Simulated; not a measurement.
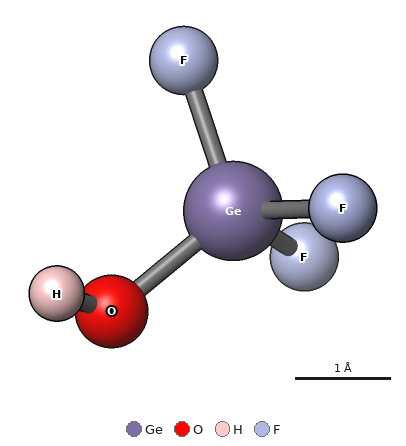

The structure as given in the input (ball-and-stick view, seen at a tilt). Sticks mark near contacts. Bond lengths as drawn: F–Ge 1.68 to 1.69 Å, Ge–O 1.71 Å and H–O 0.95 Å.

**Molecular dynamics, with input and output: GeHOF$_{3}$ (part 1 of 2)**

- system: GeHOF$_{3}$
- method: RHF/def2-SVP

One setting was made poor on purpose. It belongs to a series of runs on one base structure; here: dynamics from the start.

### The input
```yaml
crystal:
  periodic: [false, false, false]
  atoms:
    - { symbol: Ge, position_ang: [-0.015232, -0.019759, 0.027042] }
    - { symbol: O, position_ang: [-0.027088, -0.074079, 1.733318] }
    - { symbol: H, position_ang: [-0.84768, -0.186168, 2.191233] }
    - { symbol: F, position_ang: [1.575479, 0.013597, -0.515647] }
    - { symbol: F, position_ang: [-0.806588, 1.341945, -0.580098] }
    - { symbol: F, position_ang: [-0.786791, -1.356936, -0.65695] }
basis:
  gaussian: { orbitals: def2-SVP }
hamiltonian:
  xc: hf
md:
  timestep: 3.0
  n_steps: 40
  ensemble: nvt_nose_hoover
  temperature: 1000.0
  initial_velocities: maxwell_boltzmann
  seed: 728276
```

Hardware: 2 threads of Intel Xeon (Granite Rapids), 32 GiB of memory available, shared host.

Launch command:
```bash
dft run input.yaml --threads 2 --pin off --max-ram 3072MiB --backend cpu --events-out ev --progress --plain --runs-dir out
```

### Log
```
Engine: dft, x86_64-unknown-linux-gnu
Functional definition: HF
  exchange = exact_x
  correlation = 0
945 factors; integrals over basis functions are off by at most 2.6e-4 eV
mean field evaluation 1: about -66628.7004 eV, gradient 4.8e1 eV
mean field evaluation 2: about -66628.7499 eV, gradient 4.8e1 eV
mean field evaluation 4: about -66632.5154 eV, gradient 2.5e0 eV
mean field evaluation 8: about -66632.5353 eV, gradient 7.4e-5 eV
mean field -66632.53532518 eV, -2448.7005080457 hartree, gradient 1.8e-5 eV, S^2 0.000000; 0 other end points of the search recorded, 0 dependent functions left out
the calculation of the forces begins
reference -66632.53532518 eV, -2448.7005080457 hartree; 34, 34 occupied and 59, 59 virtual orbitals, 945 factors
md step     0: t =     0.00 fs  T =  1000.0 K  F+E_penalty+E_count = -66632.53532518 eV  E_kin = 0.517040 eV  conserved = -66632.01828518 eV  (33 SCF iters)
these checks for a lower state are left out or cut short: starts, cluster_reference, orbital_swaps, neighbouring_geometries, increment
945 factors; integrals over basis functions are off by at most 2.6e-4 eV
mean field evaluation 16: about -66632.4953 eV, gradient 4.2e-3 eV
mean field -66632.49525028 eV, -2448.6990353204 hartree, gradient 4.9e-5 eV, S^2 0.000000; 0 other end points of the search recorded, 0 dependent functions left out
[... from here on the field's lines of each further geometry are left out, up to the last ...]
md step     1: t =     3.00 fs  T =   936.3 K  F+E_penalty+E_count = -66632.49525028 eV  E_kin = 0.484092 eV  conserved = -66632.01116551 eV  (32 SCF iters)
md step     2: t =     6.00 fs  T =   834.0 K  F+E_penalty+E_count = -66632.36920324 eV  E_kin = 0.431211 eV  conserved = -66631.93806082 eV  (35 SCF iters)
md step     3: t =     9.00 fs  T =   664.1 K  F+E_penalty+E_count = -66631.82586174 eV  E_kin = 0.343385 eV  conserved = -66631.48271519 eV  (33 SCF iters)
md step     4: t =    12.00 fs  T =  3519.9 K  F+E_penalty+E_count = -66631.00365097 eV  E_kin = 1.819922 eV  conserved = -66629.18401339 eV  (40 SCF iters)
md step     5: t =    15.00 fs  T = 15516.4 K  F+E_penalty+E_count = -66625.32725671 eV  E_kin = 8.022620 eV  conserved = -66617.26219025 eV  (51 SCF iters)
md step     6: t =    18.00 fs  T =  9291.4 K  F+E_penalty+E_count = -66622.62197241 eV  E_kin = 4.804026 eV  conserved = -66617.60191529 eV  (65 SCF iters)
md step     7: t =    21.00 fs  T =  6823.7 K  F+E_penalty+E_count = -66621.59908631 eV  E_kin = 3.528134 eV  conserved = -66617.67287587 eV  (65 SCF iters)
md step     8: t =    24.00 fs  T =  5453.7 K  F+E_penalty+E_count = -66621.08167507 eV  E_kin = 2.819801 eV  conserved = -66617.69079258 eV  (65 SCF iters)
md step     9: t =    27.00 fs  T =  4556.9 K  F+E_penalty+E_count = -66620.78439394 eV  E_kin = 2.356090 eV  conserved = -66617.69654707 eV  (67 SCF iters)
md step    10: t =    30.00 fs  T =  3945.1 K  F+E_penalty+E_count = -66620.61860340 eV  E_kin = 2.039795 eV  conserved = -66617.69933526 eV  (68 SCF iters)
md step    11: t =    33.00 fs  T =  3527.0 K  F+E_penalty+E_count = -66620.53999041 eV  E_kin = 1.823614 eV  conserved = -66617.70125997 eV  (65 SCF iters)
md step    12: t =    36.00 fs  T =  3237.5 K  F+E_penalty+E_count = -66620.51671939 eV  E_kin = 1.673939 eV  conserved = -66617.70284041 eV  (58 SCF iters)
md step    13: t =    39.00 fs  T =  3025.0 K  F+E_penalty+E_count = -66620.52309801 eV  E_kin = 1.564065 eV  conserved = -66617.70425261 eV  (66 SCF iters)
md step    14: t =    42.00 fs  T =  2849.1 K  F+E_penalty+E_count = -66620.53813672 eV  E_kin = 1.473109 eV  conserved = -66617.70522583 eV  (69 SCF iters)
md step    15: t =    45.00 fs  T =  2686.4 K  F+E_penalty+E_count = -66620.54916465 eV  E_kin = 1.388964 eV  conserved = -66617.70546031 eV  (67 SCF iters)
md step    16: t =    48.00 fs  T =  2534.2 K  F+E_penalty+E_count = -66620.55496739 eV  E_kin = 1.310296 eV  conserved = -66617.70518187 eV  (101 SCF iters)
md step    17: t =    51.00 fs  T =  2401.7 K  F+E_penalty+E_count = -66620.56137942 eV  E_kin = 1.241759 eV  conserved = -66617.70507398 eV  (75 SCF iters)
md step    18: t =    54.00 fs  T =  2291.3 K  F+E_penalty+E_count = -66620.57120075 eV  E_kin = 1.184715 eV  conserved = -66617.70555402 eV  (80 SCF iters)
md step    19: t =    57.00 fs  T =  2190.5 K  F+E_penalty+E_count = -66620.57861688 eV  E_kin = 1.132590 eV  conserved = -66617.70631617 eV  (98 SCF iters)
md step    20: t =    60.00 fs  T =  2079.8 K  F+E_penalty+E_count = -66620.57380899 eV  E_kin = 1.075357 eV  conserved = -66617.70683626 eV  (97 SCF iters)
md step    21: t =    63.00 fs  T =  1946.6 K  F+E_penalty+E_count = -66620.55053293 eV  E_kin = 1.006471 eV  conserved = -66617.70701843 eV  (75 SCF iters)
md step    22: t =    66.00 fs  T =  1787.8 K  F+E_penalty+E_count = -66620.50760310 eV  E_kin = 0.924343 eV  conserved = -66617.70702007 eV  (74 SCF iters)
md step    23: t =    69.00 fs  T =  1607.1 K  F+E_penalty+E_count = -66620.44706963 eV  E_kin = 0.830949 eV  conserved = -66617.70666412 eV  (106 SCF iters)
md step    24: t =    72.00 fs  T =  1418.5 K  F+E_penalty+E_count = -66620.37632110 eV  E_kin = 0.733424 eV  conserved = -66617.70581386 eV  (72 SCF iters)
md step    25: t =    75.00 fs  T =  1246.1 K  F+E_penalty+E_count = -66620.30907637 eV  E_kin = 0.644271 eV  conserved = -66617.70501003 eV  (69 SCF iters)
md step    26: t =    78.00 fs  T =  1110.1 K  F+E_penalty+E_count = -66620.25748158 eV  E_kin = 0.573989 eV  conserved = -66617.70494940 eV  (69 SCF iters)
md step    27: t =    81.00 fs  T =  1011.3 K  F+E_penalty+E_count = -66620.22272263 eV  E_kin = 0.522901 eV  conserved = -66617.70550753 eV  (172 SCF iters)
md step    28: t =    84.00 fs  T =   934.9 K  F+E_penalty+E_count = -66620.19712176 eV  E_kin = 0.483373 eV  conserved = -66617.70589378 eV  (97 SCF iters)
md step    29: t =    87.00 fs  T =   870.5 K  F+E_penalty+E_count = -66620.17538492 eV  E_kin = 0.450076 eV  conserved = -66617.70567363 eV  (88 SCF iters)
md step    30: t =    90.00 fs  T =   823.2 K  F+E_penalty+E_count = -66620.16085266 eV  E_kin = 0.425649 eV  conserved = -66617.70518517 eV  (76 SCF iters)
md step    31: t =    93.00 fs  T =   805.4 K  F+E_penalty+E_count = -66620.16082185 eV  E_kin = 0.416445 eV  conserved = -66617.70495950 eV  (79 SCF iters)
md step    32: t =    96.00 fs  T =   823.0 K  F+E_penalty+E_count = -66620.17889705 eV  E_kin = 0.425500 eV  conserved = -66617.70510466 eV  (80 SCF iters)
md step    33: t =    99.00 fs  T =   871.0 K  F+E_penalty+E_count = -66620.21292280 eV  E_kin = 0.450351 eV  conserved = -66617.70550875 eV  (117 SCF iters)
md step    34: t =   102.00 fs  T =   936.0 K  F+E_penalty+E_count = -66620.25621986 eV  E_kin = 0.483963 eV  conserved = -66617.70623261 eV  (100 SCF iters)
md step    35: t =   105.00 fs  T =   996.1 K  F+E_penalty+E_count = -66620.29743266 eV  E_kin = 0.515012 eV  conserved = -66617.70713195 eV  (113 SCF iters)
md step    36: t =   108.00 fs  T =  1027.3 K  F+E_penalty+E_count = -66620.32351527 eV  E_kin = 0.531171 eV  conserved = -66617.70758833 eV  (114 SCF iters)
md step    37: t =   111.00 fs  T =  1019.6 K  F+E_penalty+E_count = -66620.32853844 eV  E_kin = 0.527155 eV  conserved = -66617.70722789 eV  (82 SCF iters)
md step    38: t =   114.00 fs  T =   984.2 K  F+E_penalty+E_count = -66620.31856883 eV  E_kin = 0.508869 eV  conserved = -66617.70649383 eV  (83 SCF iters)
md step    39: t =   117.00 fs  T =   942.1 K  F+E_penalty+E_count = -66620.30501474 eV  E_kin = 0.487099 eV  conserved = -66617.70616018 eV  (106 SCF iters)
the calculation of the forces begins
reference -66620.29330925 eV, -2448.2506222583 hartree; 34, 34 occupied and 59, 59 virtual orbitals, 938 factors
938 factors; integrals over basis functions are off by at most 2.5e-4 eV
mean field evaluation 704: about -66589.8295 eV, gradient 9.4e1 eV
mean field -66620.29330925 eV, -2448.2506222583 hartree, gradient 7.4e-6 eV, S^2 0.000000; 1 other end points of the search recorded, 0 dependent functions left out
the calculation of the forces begins
reference -66620.29330925 eV, -2448.2506222583 hartree; 34, 34 occupied and 59, 59 virtual orbitals, 938 factors
md step    40: t =   120.00 fs  T =   903.2 K  F+E_penalty+E_count = -66620.29330925 eV  E_kin = 0.467013 eV  conserved = -66617.70651190 eV  (103 SCF iters)
```

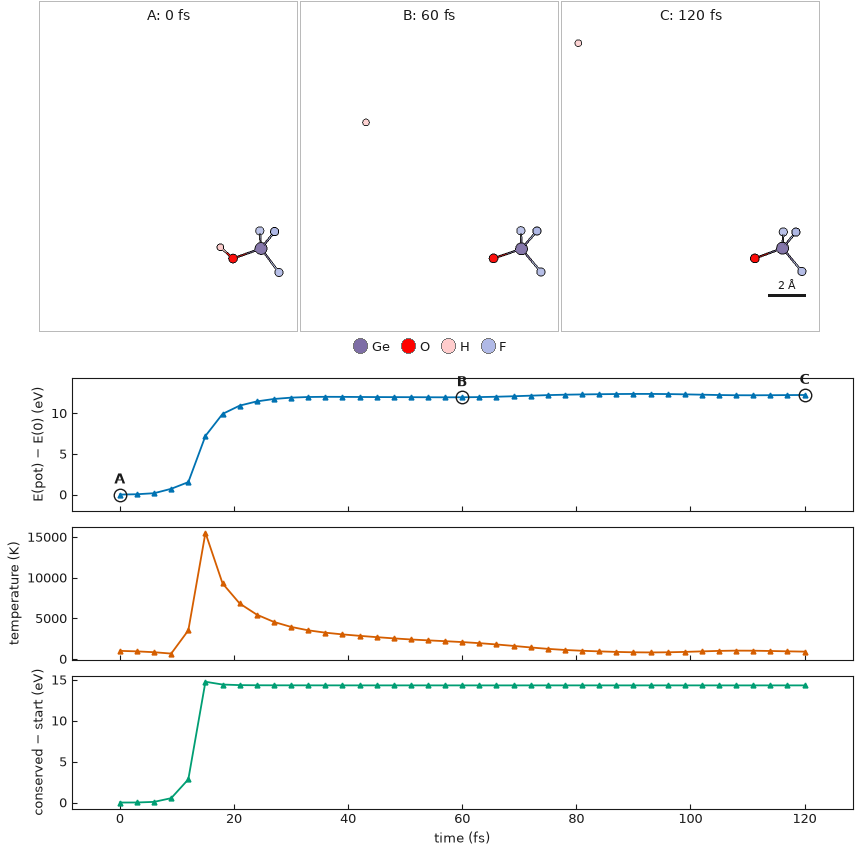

Frames of the molecular dynamics (ball-and-stick, seen at a tilt) above the curves, on which the letters mark them. The trajectory kept here has 41 frames over 120 fs. The temperature starts at 1000 K, ranges from 664 to 15516 K and averages 1150 K over the second half. The potential energy ends 12.242 eV above its first value. The conserved quantity stays within 15 eV. After an unweighted best fit of the last frame on the first, the root-mean-square displacement is 5.22 Å, and H3 has moved furthest (11.54 Å).

```
Total energy: -66620.29330925 eV, -2448.2506222583 hartree
Atom 0 at     0.058522     0.010451     0.005546 Å, force     1.550799     0.163625     1.234919 eV/Å
Atom 1 at     0.322120     0.185773     1.710906 Å, force    -0.298848    -0.452806    -1.121214 eV/Å
Atom 2 at   -12.714973    -5.554678     8.089013 Å, force     0.026127     0.011515    -0.013392 eV/Å
Atom 3 at     1.523542    -0.035206    -0.875815 Å, force    -0.341242     0.120324     0.238256 eV/Å
Atom 4 at    -0.781850     1.361380    -0.526212 Å, force    -0.495768     0.389093    -0.437195 eV/Å
Atom 5 at    -0.705981    -1.377050    -0.562535 Å, force    -0.441069    -0.231751     0.098626 eV/Å
Dipole moment:    -4.009501    -1.757986     2.393511 e Å
```

### Trajectory as extended XYZ (Å, eV, eV/Å), 31 of the 41 frames kept, from step=0 to step=40
```
6
Properties=species:S:1:pos:R:3:forces:R:3 step=0 time_fs=0.0 energy=-66632.53533 temperature=1000.0
Ge   -0.0152   -0.0198    0.0270   -0.0027  -0.0010   0.0032
O    -0.0271   -0.0741    1.7333    0.0071  -0.0023  -0.0094
H    -0.8477   -0.1862    2.1912   -0.0063   0.0014   0.0048
F     1.5755    0.0136   -0.5156    0.0002   0.0012   0.0009
F    -0.8066    1.3419   -0.5801    0.0007  -0.0016  -0.0005
F    -0.7868   -1.3569   -0.6570    0.0010   0.0023   0.0009
6
Properties=species:S:1:pos:R:3:forces:R:3 step=1 time_fs=3.0 energy=-66632.49525 temperature=936.3
Ge   -0.0174   -0.0253    0.0293   -0.9146   0.1203   0.4307
O    -0.0185   -0.0782    1.7608   -0.7569  -0.1202  -0.5437
H    -0.8584   -0.2364    2.1979    0.6630   0.1203  -0.3026
F     1.5513    0.0408   -0.5224    0.6681  -0.0981  -0.1742
F    -0.7767    1.3640   -0.6013    0.0988  -0.5468   0.2942
F    -0.7908   -1.3788   -0.6611    0.2416   0.5245   0.2957
6
Properties=species:S:1:pos:R:3:forces:R:3 step=3 time_fs=9.0 energy=-66631.82586 temperature=664.1
Ge   -0.0258   -0.0359    0.0357   -1.7380   0.4055   0.6774
O     0.0013   -0.0848    1.7950   -5.1114  -1.4275   0.7666
H    -0.9554   -0.3634    2.2657    4.8997   1.4165  -2.4331
F     1.5146    0.0935   -0.5387    1.4361  -0.2867  -0.3586
F    -0.7154    1.3986   -0.6386    0.0223  -1.2504   0.7108
F    -0.7947   -1.4135   -0.6643    0.4912   1.1427   0.6369
6
Properties=species:S:1:pos:R:3:forces:R:3 step=4 time_fs=12.0 energy=-66631.00365 temperature=3519.9
Ge   -0.0330   -0.0405    0.0401   -1.2847   0.6086   0.5148
O    -0.0112   -0.0944    1.8088   15.3425   5.5106 -10.2136
H    -0.6767   -0.3284    2.1433  -15.6881  -5.5481   8.2157
F     1.5054    0.1182   -0.5491    1.2210  -0.4243  -0.1407
F    -0.6844    1.4080   -0.6527   -0.1127  -1.4001   0.8832
F    -0.7934   -1.4235   -0.6617    0.5220   1.2533   0.7405
6
Properties=species:S:1:pos:R:3:forces:R:3 step=5 time_fs=15.0 energy=-66625.32726 temperature=15516.4
Ge   -0.0418   -0.0444    0.0451   -0.8439   0.7469  -0.3204
O     0.0597   -0.0741    1.7672   -3.4506  -1.2851   1.3691
H    -1.7492   -0.7713    2.7285    3.3101   1.2874  -2.0223
F     1.5019    0.1408   -0.5602    1.0666  -0.5592  -0.2648
F    -0.6539    1.4109   -0.6627   -0.4312  -1.2252   0.7238
F    -0.7897   -1.4278   -0.6558    0.3490   1.0352   0.5146
6
Properties=species:S:1:pos:R:3:forces:R:3 step=7 time_fs=21.0 energy=-66621.59909 temperature=6823.7
Ge   -0.0604   -0.0490    0.0530    1.6211   1.3240  -1.5715
O     0.1526   -0.0515    1.7063   -1.1760  -0.4669   1.6151
H    -3.1825   -1.3783    3.4669    0.6216   0.2466  -0.3626
F     1.5075    0.1771   -0.5855    0.2129  -0.8855  -0.1507
F    -0.6014    1.4014   -0.6734   -1.1264  -0.5498   0.3565
F    -0.7789   -1.4236   -0.6380   -0.1531   0.3317   0.1131
6
Properties=species:S:1:pos:R:3:forces:R:3 step=8 time_fs=24.0 energy=-66621.08167 temperature=5453.7
Ge   -0.0672   -0.0491    0.0544    2.5314   1.4016  -1.8755
O     0.1867   -0.0448    1.6886   -0.9217  -0.3882   2.0354
H    -3.7671   -1.6288    3.7595    0.3494   0.1377  -0.1962
F     1.5126    0.1889   -0.5990   -0.1473  -1.0119  -0.0243
F    -0.5828    1.3922   -0.6757   -1.4298  -0.1058   0.1448
F    -0.7741   -1.4185   -0.6282   -0.3820  -0.0334  -0.0843
```

The run behind this (6 atoms in its input) took 40 s of wall time on 2 threads of Intel Xeon 6975P-C (Granite Rapids). The machine was shared, and the program was a development build.
